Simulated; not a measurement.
# Run report: SnSe, band-structure calculation

The run: band-structure calculation of SnSe (slab, 4 atoms in the cell). Method and program: DFT PBE+D3(BJ), scalar-relativistic, plane waves, PAW, no spin polarisation.

It belongs to a series of runs on one base structure; here: field of +0.10 V/A along the normal, atoms held. Figures and captions count atoms from 1; the log counts them from 0 in places.

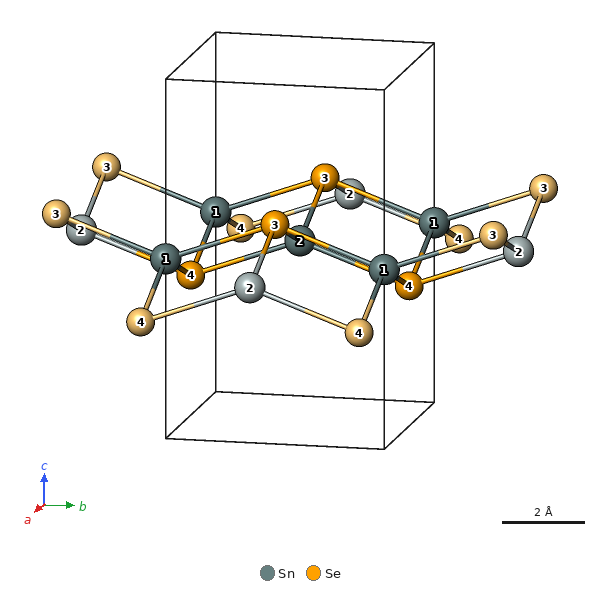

Figure 1. The input geometry (ball-and-stick view of the cell of the calculation, with the vacuum cut short, seen slightly off an axis; neighbours outside the cell are drawn fainter; atoms are numbered from 1 in the order of the input). An atom can appear more than once, as a periodic image.

The input
```yaml
crystal:
  lattice:
    - [5.4727371092, 0.0, 0.0]
    - [0.0, 5.4727371092, 0.0]
    - [0.0, 0.0, 30.0]
  atoms:
    - { symbol: Sn, position: [0.0, 0.0, 0.5] }
    - { symbol: Sn, position: [0.5, 0.5, 0.5] }
    - { symbol: Se, position: [0.0, 0.5, 0.5330427386] }
    - { symbol: Se, position: [0.5, 0.0, 0.4669572614] }
  periodic: [true, true, false]
basis:
  ecutwfc: 420
kpoints:
  mp_grid: { grid: [8, 8, 1] }
  band_path:
    path:
      - [0, 0, 0]
      - [0.5, 0, 0]
      - [0.5, 0.5, 0]
      - [0, 0.5, 0]
      - [0, 0, 0]
      - [0.5, 0.5, 0]
    npoints: 8
hamiltonian:
  xc: pbe
  dispersion: d3bj
scf:
  occupations: { method: gaussian, width: 0.1 }
output:
  forces: true
  stress: true
  eigenvalues: true
  write_density: true
  write_potential: true
  elf: true
  volumetric_format: npy
efield:
  axis: 3
  amplitude: 0.1
```

Machine: 2 threads of Intel Xeon (Granite Rapids), 32 GiB of memory available, shared host.

Run as:
```bash
dft run input.yaml --threads 2 --pin off --max-ram 5120MiB --backend cpu --events-out ev --progress --plain --runs-dir out
```

Output
```
Engine: dft, x86_64-unknown-linux-gnu
Pseudopotentials: kind: paw
Pseudopotential: Sn, paw, valence charge 14, recommended cutoff 420 eV (normal), Sn.paw
Pseudopotential: Se, paw, valence charge 16, recommended cutoff 420 eV (normal), Se.paw
Functional definition: PBE
  parameter kappa = 0.804
  parameter beta = 0.06672455060314922
  exchange = pbe_x(kappa = kappa, mu = beta*pi^2/3)
  correlation = pbe_c(beta = beta)
Crystal: 4 atoms, lattice volume = 898.526 Å³
Basis set: ecut = 420 eV, 17505 PW (Γ), exchange–correlation on 80×80×432 points (8 copies of the dense FFT grid, shifted against one another)
Bands: 36, of which v1, the nominal top of the filled ones, is band 30 counted from 1 (29 counted from 0)
Symmetry: 8 space group operations
k-points: 15 of 64
Non-local potential: Sn, projectors of the file, l = 0: 2, l = 1: 2, l = 2: 2, l = 3: 2
Non-local potential: Se, projectors of the file, l = 0: 2, l = 1: 2, l = 2: 3, l = 3: 1
PAW form: soft (Blöchl's): semilocal exchange-correlation on the pseudo side does not see the compensation charge
PAW one-centre angular grid: Sn, 590 points (default); XC on 64 Gauss nodes
PAW one-centre angular grid: Se, 590 points (default); XC on 64 Gauss nodes
Initial density: superposition of atomic densities (neutral atoms: chi_scale 0, normalization atom, screened)
Initial wavefunctions: pseudopotential atomic-orbital guess
Functional: x = pbe(κ = 0.804, μ = 0.2195149727645171), c = pbe(β = 0.06672455060314922)
SCF iter   1: F=—  HF=-22988.480297 eV  |F-HF|=—  |Δ(HF+E_count)|=         —  Δρ=1.09e-2  dr2=2.83e0  ethr=3.10e-3  p=0.060 e·Å  V_vac-E_F(+/−)=5.12/3.84 eV  ⟨swp⟩=9.5  Hψ=2556  notcnv=0
efield: sawtooth ramp at fractional position 0.7833 (placed from the atoms, in the widest stretch of the axis that holds none; the zero of the levels goes with the place), width 0.4333; the density the first Hamiltonian is built on has a dipole p = 0.060 e·Å; `efield.dipole_correction` is off, so that where the cell repeats along the axis the dipole's images put a field D = 1.20e-2 V/Å through it; the planar-averaged density in the ramp window peaks in size at 2.0e-6 e/Å³
preconditioner: auto → Resta (q_TF=auto, 1.738 Å⁻¹)  ε∞=1.6  [insulator: Δε(μ)=0.327 eV  Ē_g=6.309 eV  σ=0.100 eV  W_gap=0.98  n_scr=88 (ndim 8)  ℏωp=5.0 eV  f_vac=0.811  D(μ)=0.07/eV (n_scr^D=0)  ε∞_Penn≈1.6  vacuum switching on, ρ_ref=2.9e-3 e/Å³]
SCF iter   2: F=—  HF=-22987.759612 eV  |F-HF|=—  |Δ(HF+E_count)|=   7.21e-1  Δρ=4.65e-3  dr2=2.29e-1  ethr=3.10e-3  p=0.059 e·Å  V_vac-E_F(+/−)=4.92/3.64 eV  ⟨swp⟩=3.7  Hψ=963  notcnv=0  defer=22
preconditioner: auto → LDOS  [insulator: Δε(μ)=0.124 eV  Ē_g=5.974 eV  σ=0.100 eV  W_gap=0.50  n_scr=88 (ndim 8)  ℏωp=5.0 eV  f_vac=0.815  D(μ)=1.60/eV (n_scr^D=4)  ε∞_Penn≈1.7  β→1.0]
SCF iter   3: F=—  HF=-22987.708809 eV  |F-HF|=—  |Δ(HF+E_count)|=   5.08e-2  Δρ=1.25e-3  dr2=3.57e-2  ethr=3.81e-4  p=0.061 e·Å  V_vac-E_F(+/−)=4.79/3.52 eV  ⟨swp⟩=3.1  Hψ=1279  notcnv=0  defer=21
SCF iter   4: F=—  HF=-22987.704813 eV  |F-HF|=—  |Δ(HF+E_count)|=   4.00e-3  Δρ=4.48e-4  dr2=4.27e-3  ethr=5.95e-5  p=0.060 e·Å  V_vac-E_F(+/−)=4.76/3.49 eV  ⟨swp⟩=3.1  Hψ=1149  notcnv=0  defer=20
SCF iter   5: F=—  HF=-22987.704557 eV  |F-HF|=—  |Δ(HF+E_count)|=   2.56e-4  Δρ=9.88e-5  dr2=1.11e-4  ethr=7.11e-6  p=0.061 e·Å  V_vac-E_F(+/−)=4.73/3.47 eV  ⟨swp⟩=3.0  Hψ=758  notcnv=0  defer=20
SCF iter   6: F=—  HF=-22987.704709 eV  |F-HF|=—  |Δ(HF+E_count)|=   1.52e-4  Δρ=4.37e-5  dr2=4.10e-5  ethr=1.85e-7  p=0.060 e·Å  V_vac-E_F(+/−)=4.73/3.46 eV  ⟨swp⟩=3.0  Hψ=1107  notcnv=0  defer=20
SCF iter   7: F=—  HF=-22987.704713 eV  |F-HF|=—  |Δ(HF+E_count)|=   4.25e-6  Δρ=1.18e-5  dr2=2.28e-6  ethr=6.84e-8  p=0.061 e·Å  V_vac-E_F(+/−)=4.72/3.46 eV  ⟨swp⟩=2.7  Hψ=955  notcnv=0  defer=19
SCF iter   8: F=—  HF=-22987.704714 eV  |F-HF|=—  |Δ(HF+E_count)|=   8.42e-7  Δρ=5.58e-6  dr2=6.56e-7  ethr=3.80e-9  p=0.061 e·Å  V_vac-E_F(+/−)=4.72/3.46 eV  ⟨swp⟩=3.1  Hψ=1052  notcnv=0  defer=19
SCF iter   9: F=-22987.704715 eV  HF=-22987.704715 eV  |F-HF|=5.21e-8  |Δ(HF+E_count)|=   3.28e-7  Δρ=1.16e-6  dr2=1.44e-8  ethr=1.67e-10  p=0.061 e·Å  V_vac-E_F(+/−)=4.72/3.46 eV  ⟨swp⟩=22.3  Hψ=5336  notcnv=0
SCF 1 converged in 9 iterations: F = -22987.704715 eV  dr2 = 1.44e-8
  greatest PAW one-centre occupation: 1.000 electrons in one spin orbital (limit 2), on the Se atom at site 3 (counted from 0), in its partial waves of l = 2
NSCF: frozen V_eff on 41 k-points
efield: sawtooth ramp at fractional position 0.7833 (kept from the solve that this one continues, or follows in the run), width 0.4333; the density the first Hamiltonian is built on has a dipole p = 0.061 e·Å; `efield.dipole_correction` is off, so that where the cell repeats along the axis the dipole's images put a field D = 1.22e-2 V/Å through it; the planar-averaged density in the ramp window peaks in size at 1.8e-6 e/Å³
SCF converged after 9 iterations
Free energy (F): -22987.704715 eV
Harris-Foulkes:  -22987.704715 eV  (|F-HF|=5.21e-8)
Internal energy: -22987.698936 eV  (E = F + TS)
E sigma→0 (E₀):  -22987.701825 eV
Entropy (-TS):   -0.005779 eV (-1.445 meV/atom)
Fermi energy:    -4.122828 eV
Dipole field:    D = 0.012224 V/Å  (p = 0.060697 e·Å, saw-weighted)
Work function:   not extracted (applied field tilts the vacuum); planar V_es + V_field profile in the machine report
Levels:          The Fermi level and band energies are counted from a zero that moves with the ramp; work functions are not
--- Per-component energies (eV) ---
  E_band       = -1761.106073
  E_kinetic    = 604.325269
  E_local      = -78161.080560  (includes V_loc(G=0)·N_el)
  E_nonlocal   = -1257.113698
  E_hartree    = 38850.160942
  E_xc         = -973.156094
  E_vxc        = -386.689698  (∫ρ·V_xc dr)
  E_paw        = -12087.855533  (= ΣΔE_a)
  E_vpaw       = -260.860338  (= ΣTr[D̂ρ^β])
  E_aug_tail   = -0.001168  (compensation charges beyond the density's cutoff)
  E_efield     = -0.006070  (sawtooth field / dipole correction)
  E_vefield    = -0.006070  (∫n·V_field dr)
  E_ewald      = 30037.646572
  E_disp       = -0.618595  (pairwise vdW)
  E_smearing   = -0.005779  (= −TS)
  E_closure    = -0.000000  (closes the sum)
  Σ components = -22987.704715   (vs F -22987.704715, Δ=0.00e0)
--- Forces (eV/Å), atoms counted from 1 ---
  atom   1  Sn     0.00000000     0.00000000     0.01668405
  atom   2  Sn    -0.00000000     0.00000000     0.01668405
  atom   3  Se     0.00000000     0.00000000    -0.01996868
  atom   4  Se     0.00000000     0.00000000    -0.01339931
  max |Σ_I F_I| component: 1.19e-7 eV/Å
--- 2D stress c σ (N/m, compression-positive) ---
       -0.000254       0.000000       0.000000
        0.000000      -0.000254       0.000000
        0.000000       0.000000       0.000000
  P = ½ c Tr σ = -0.0003 N/m
--- Band table (eV; the first three rows and the last of 15) ---
  k-point 0: bands = ["-52.0098", "-52.0082", "-51.9954", "-51.9937", "-51.9484", "-51.9484", "-51.9333", "-51.9333", "-51.9280", "-51.9126", "-26.2924", "-26.2687", "-26.2687", "-26.2665", "-26.2580", "-26.2580", "-26.2538", "-26.2451", "-26.2092", "-26.1879", "-17.6864", "-16.8429", "-10.4856", "-10.4081", "-8.9878", "-8.9878", "-7.1838", "-7.1838", "-6.8352", "-5.6757", "-3.6748", "-3.4720", "-0.8629", "-0.8629", "-0.8153", "-0.4297"]
  k-point 1: bands = ["-52.0098", "-52.0082", "-51.9954", "-51.9937", "-51.9484", "-51.9484", "-51.9333", "-51.9333", "-51.9280", "-51.9126", "-26.2913", "-26.2685", "-26.2683", "-26.2674", "-26.2591", "-26.2584", "-26.2510", "-26.2430", "-26.2104", "-26.1902", "-17.6503", "-16.8654", "-10.7443", "-10.6391", "-8.9290", "-8.5219", "-7.2621", "-7.0610", "-6.7194", "-5.6170", "-3.7693", "-3.4918", "-1.1260", "-1.1062", "-0.5536", "-0.5416"]
  k-point 2: bands = ["-52.0098", "-52.0082", "-51.9954", "-51.9937", "-51.9484", "-51.9484", "-51.9333", "-51.9333", "-51.9280", "-51.9126", "-26.2882", "-26.2699", "-26.2677", "-26.2672", "-26.2609", "-26.2595", "-26.2447", "-26.2370", "-26.2139", "-26.1966", "-17.5474", "-16.9360", "-11.2078", "-10.9792", "-8.7577", "-7.7480", "-7.4821", "-6.7987", "-6.3659", "-5.6114", "-3.9215", "-3.3113", "-1.4287", "-1.2178", "-0.8202", "-0.5962"]
  k-point 14: bands = ["-52.0098", "-52.0082", "-51.9954", "-51.9937", "-51.9484", "-51.9484", "-51.9333", "-51.9333", "-51.9280", "-51.9126", "-26.2819", "-26.2819", "-26.2733", "-26.2719", "-26.2568", "-26.2554", "-26.2248", "-26.2248", "-26.2131", "-26.2131", "-17.1270", "-17.1054", "-12.2726", "-12.2726", "-7.3162", "-7.3162", "-7.2383", "-7.2117", "-3.8097", "-3.8097", "-2.8834", "-2.8704", "-2.2826", "-2.2826", "-1.9041", "-1.8982"]
```

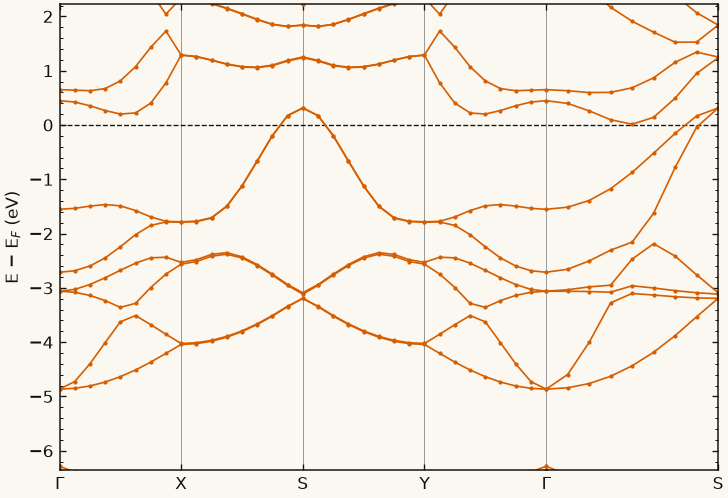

Figure 2. Band structure along Γ–X–S–Y–Γ–S, with energies from the Fermi level. Bands cross the Fermi level: a metal at this level of theory.

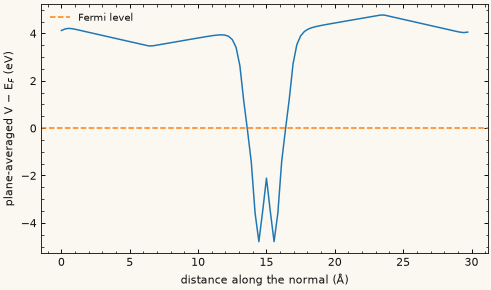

Figure 3. Plane average of the electrostatic potential energy of an electron across the cell, from the Fermi level.

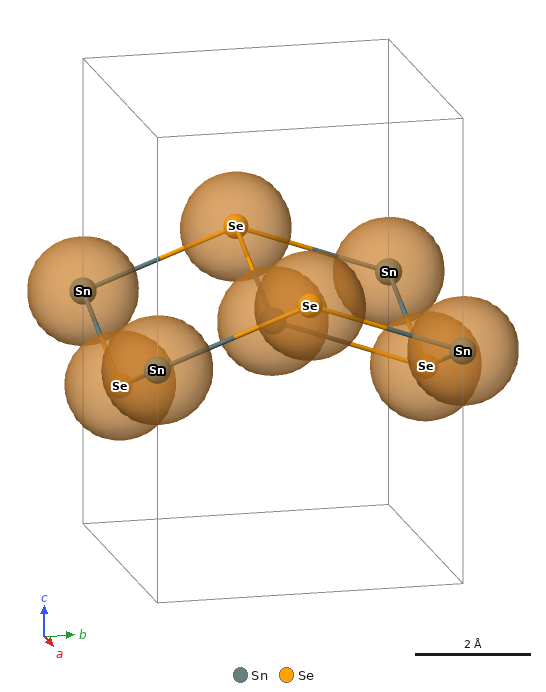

Figure 4. Isosurface of the valence pseudo-density at 0.6 e/Å³ (orange), seen slightly off an axis. Sticks mark near contacts. At this value the density breaks into separate islands; it holds about 75 % of the electrons treated as valence (semicore included). It is pinched off along the Sn–Se (2.91 Å) contacts. On the grid the lowest density along these lines, outside the cores, is 0.27 e/Å³ (Sn–Se, 2.91 Å). The fields are those of the smooth PAW valence density.

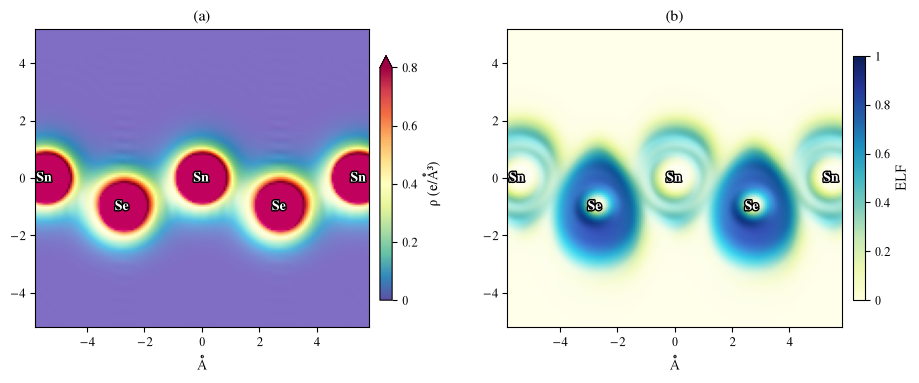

Figure 5. (a) valence charge density (pseudo); (b) electron localisation function on the (100) plane of the calculation cell, a cut from vacuum to vacuum. Sn–Se (2.91 Å): ρ is about 0.27 e/Å³ halfway; the ELF peaks at about 0.75 in the valence shell of Se, 0.8 Å from its nucleus, and drops to about 0.30 between the two atoms. The density dies away to nearly zero in the vacuum.

Key numbers

| quantity | value |
| --- | --- |
| outcome | converged |
| electrons treated | 60 |
| free energy | −22987.7047 eV |
| Fermi energy | −4.123 eV |
| gap on the k-point mesh | none (metallic) |
| largest force (length of the vector) | 0.020 eV/Å |
| wall time | 33 s (CPU time 65 s) |
| peak memory | 1.4 GiB |
